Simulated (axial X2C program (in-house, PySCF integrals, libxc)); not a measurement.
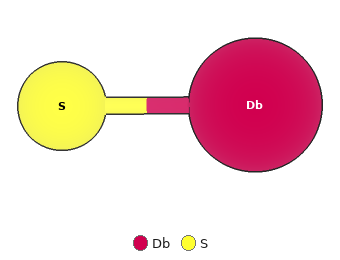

The molecule at the reference distance of 2.126 Å.

# Run report: DbS⁺, relativistic diatomic calculation

- system: DbS⁺, single determinant with M_S = 0 and |Λ| = 0.
- method: HF, spin-free X2C-1e, Db dyall-cv3z, S dyall-av3z (cores contracted) (axial X2C program (in-house, PySCF integrals, libxc))

**Summary**

- outcome: converged
- bond length rₑ: 2.112 Å
- ωₑ: 638.4 cm⁻¹
- energy at the minimum: −39908.59846 hartree
- depth below the fragments: 2.52 eV
- hardware: 1 thread of Arm Neoverse V1, 24 GiB of memory available, shared host
- wall time: 4.8 s

**Notes**

Hartree–Fock lacks correlation, so it usually binds too weakly. Limits: 9 of the 10 points asked for were kept.

**Input file**
```
{"zs": [105, 16], "q": 1, "bas": ["dyall-cv3z", "dyall-av3z"], "levels": ["PBE0", "HF", "LDA"], "cc": true, "r0": 2.3, "thr": -1.0, "nmax": 90, "npts": 10, "nst": 2, "ntry": 6}
```

The line is the task of a batch: nuclear charges, charge, bases, the levels to run, a first guess of the distance and further settings. This report covers HF without spin-orbit coupling. The log is that of the reference distance 2.126 Å.

Launched within a batch (the task file carries these settings):
```bash
python <driver script> task.json out
```

**Log**
```
spin-free X2C-1e  HF
basis functions 284  fitting functions 1271  grid points 5078
iter        total energy     max residual
   1     -39908.541912914     2.20e+00
   2     -39908.596182248     1.22e-02
   3     -39908.597044414     5.89e-03
   4     -39908.598004151     3.71e-03
   5     -39908.598293639     9.06e-04
   6     -39908.598309820     3.07e-04
   7     -39908.598314240     1.34e-04
   8     -39908.598314715     5.96e-05
   9     -39908.598314822     2.41e-05
  10     -39908.598314852     7.37e-06
  11     -39908.598314860     2.16e-06
  12     -39908.598314861     8.83e-07
converged
one-electron -54723.98182356  Coulomb 15039.07976772  exact exchange -641.86075307  xc functional 0.00000000  nuclear repulsion 418.16449405
correlated 10  virtual 344  natural virtual 90  E(MP2) -0.288788401  MP2 remainder -0.012208961
iter   CCSD correlation   residual
   1     -0.269193626   2.16e-01
   2     -0.281561407   1.18e-01
   3     -0.286415336   4.84e-02
   4     -0.286895498   2.03e-02
   5     -0.287080726   9.52e-03
   6     -0.287082629   3.05e-03
   7     -0.287087975   1.11e-03
   8     -0.287099368   4.52e-04
   9     -0.287094151   1.89e-04
  10     -0.287096006   7.22e-05
  11     -0.287094246   3.09e-05
  12     -0.287094260   1.25e-05
(T) -0.021559052114106164  T1 0.0382  D1 0.0538  max T2 0.138
```

**The points of the curve**

| R (Å) | E (hartree) | dipole (D; origin at the first atom, positive when the second is positive) | highest filled (eV) | lowest empty (eV) |
| --- | --- | --- | --- | --- |
| 1.850 | −39908.520265 | −1.19 | −14.62 | −4.80 |
| 1.935 | −39908.566794 | −1.53 | −14.73 | −4.92 |
| 1.998 | −39908.586536 | −1.78 | −14.82 | −5.03 |
| 2.062 | −39908.596342 | −2.03 | −14.91 | −5.14 |
| 2.126 | −39908.598315 | −2.28 | −15.00 | −5.26 |
| 2.200 | −39908.593027 | −2.56 | −15.10 | −5.40 |
| 2.275 | −39908.581655 | −2.84 | −15.19 | −5.54 |
| 2.370 | −39908.560836 | −3.19 | −15.20 | −5.71 |
| 2.487 | −39908.529659 | −3.61 | −14.75 | −5.91 |

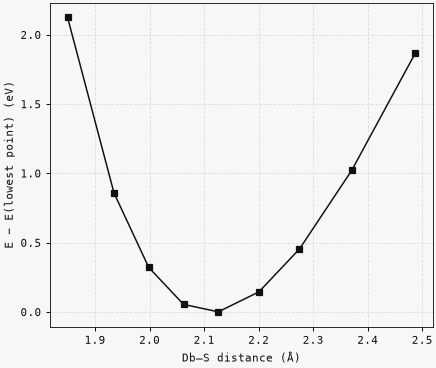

Energy at 9 bond lengths, for one set of occupations held fixed; the line joins the points. A polynomial of degree 6 through 9 points gives rₑ = 2.112 Å, ωₑ = 638.4 cm⁻¹, ωₑxₑ = 1.0 cm⁻¹ and Bₑ = 0.1323 cm⁻¹. The minimum lies 2.52 eV below Db⁺ + S, each computed as one determinant at the same level.

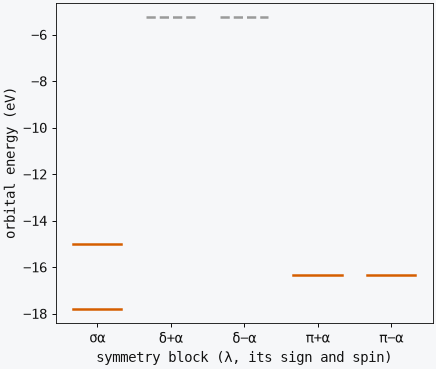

Orbital energies near the frontier at 2.13 Å, filled (solid) and empty (dashed); a label such as π−α means λ = −1 and α spin, and the β levels equal the α ones. The highest filled orbital (σα; 47 % Db s, 34 % Db d) lies at −15.00 eV, the lowest empty one (δ−α; 95 % Db d, 3 % S d) at −5.26 eV.
